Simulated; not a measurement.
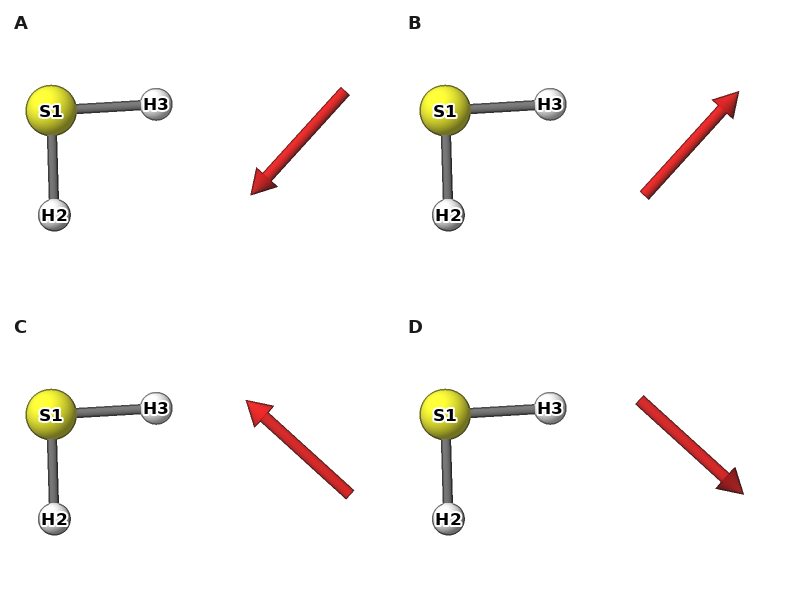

The same molecule four times, each with an arrow. The geometry was computed by an optimisation with PBE0-D4/def2-TZVP. Method: RKS PBE0-D4/def2-TZVP.

Question: Which arrow points along the dipole moment, from the negative to the positive end?

Answer: D. The dipole moment is 1.16 D; it points from the side of S1 to the side of H2, H3 (the outermost atoms at the two ends).

A run of the PBE0-D4/def2-TZVP relaxation behind this (3 atoms in its input) took 0.65 s of wall time on 4 threads of Arm Neoverse V1. The host was shared, and the program was a development build.
